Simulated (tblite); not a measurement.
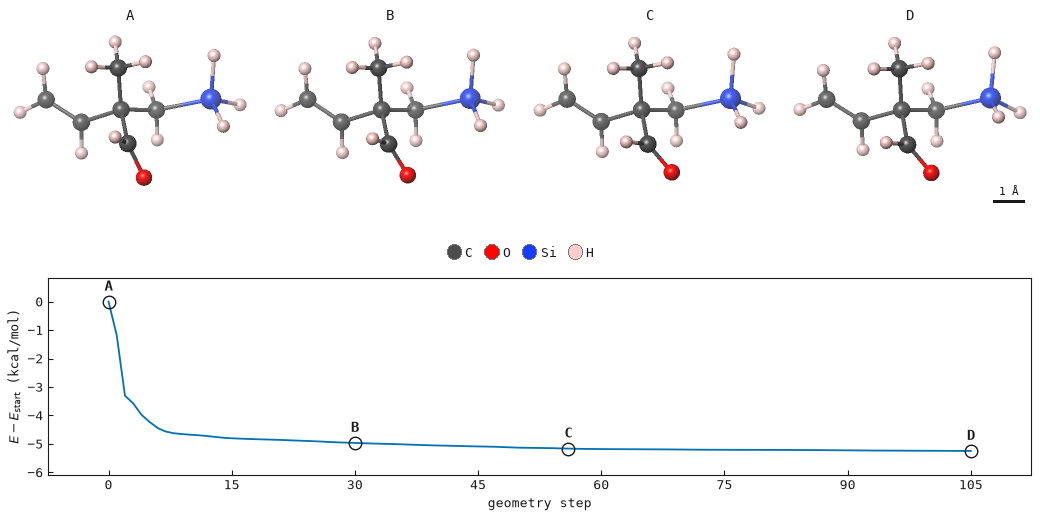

Frames of a relaxation of C$_{6}$H$_{12}$OSi, marked on the history of the run. Style: ball-and-stick. Shown from a free direction.

Computed with GFN2-xTB geometry optimisation, gas phase (tblite). 

**Describe the path.**

After 105 geometry steps the energy has fallen by 5.25 kcal/mol. The largest moves after the best rigid fit, 0.42 Å, are those of H atoms. By element the largest moves are H 0.42 Å, O 0.28 Å, C 0.13 Å, Si 0.08 Å. Among the contacts that change: C–O 1.238 → 1.198 Å, C–C 1.356 → 1.320 Å, C–Si 1.871 → 1.906 Å, H–Si 1.497 → 1.463 Å. Bond angles that change, for instance: C–C–Si 119.7° → 115.8°, C–C–H 116.4° → 119.6°, Si–C–H 106.6° → 109.7°. Among other motions, groups turn about C–C by about 20°. From step 0 to 30: the O atom moves most (0.15 Å), energy −4.96 kcal/mol. From step 30 to 56: an H atom moves most (0.26 Å), energy −0.20 kcal/mol. From step 56 to 105: an H atom moves most (0.22 Å), energy −0.08 kcal/mol.

| step | E − E(0), kcal/mol |
| --- | --- |
| 0 | 0.00 |
| 1 | -1.18 |
| 2 | -3.30 |
| 3 | -3.58 |
| 4 | -3.97 |
| 5 | -4.23 |
| 6 | -4.44 |
| 7 | -4.57 |
| 8 | -4.63 |
| 9 | -4.66 |
| 10 | -4.68 |
| 15 | -4.80 |
| 20 | -4.85 |
| 25 | -4.90 |
| 30 | -4.96 |
| 35 | -5.01 |
| 40 | -5.05 |
| 45 | -5.09 |
| 50 | -5.13 |
| 55 | -5.16 |
| 60 | -5.18 |
| 65 | -5.19 |
| 70 | -5.20 |
| 75 | -5.21 |
| 80 | -5.21 |
| 85 | -5.22 |
| 90 | -5.23 |
| 95 | -5.23 |
| 100 | -5.24 |
| 105 | -5.25 |

Timing: the GFN2-xTB geometry optimisation behind this (20 atoms in its input) took 1.4 s on one thread of Arm Neoverse N1, with a peak memory of 0.18 GiB. The host was shared, so the time is rough.
